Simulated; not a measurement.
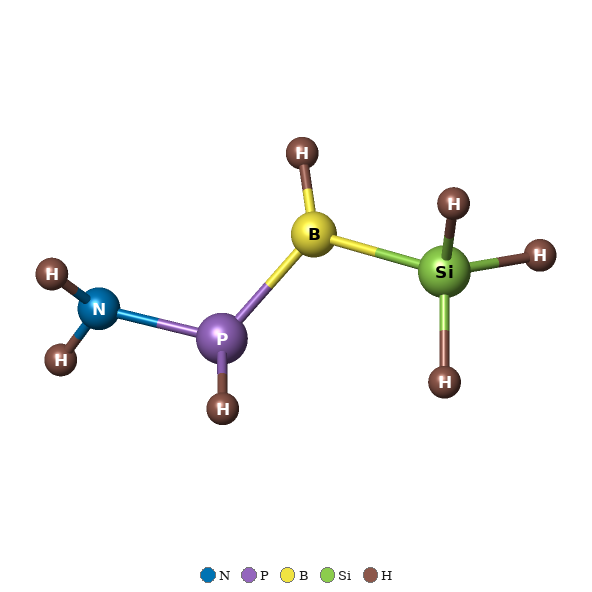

Sticks follow a distance rule. Harmonic vibrations computed with RKS PBE0-D4/def2-TZVP at a stationary point of the same level.

### How many imaginary frequencies does it have?

A minimum: no imaginary frequency, and the lowest mode lies at 95 cm⁻¹.

### How many vibrational modes are there, and where do they lie?

27 modes: 95, 114, 146, 206, 304, 387, 418, 495, 527, 689, 718, 803, 870, 907, 928, 944, 951, 973, 1040, 1600, 2196, 2202, 2207, 2432, 2650, 3591, 3692 cm⁻¹.

The PBE0-D4/def2-TZVP vibrational analysis behind this (11 atoms in its input) took 3.4 min (wall time) on 2 threads of Arm Neoverse V1. The host was shared with other jobs. The program was a development build.
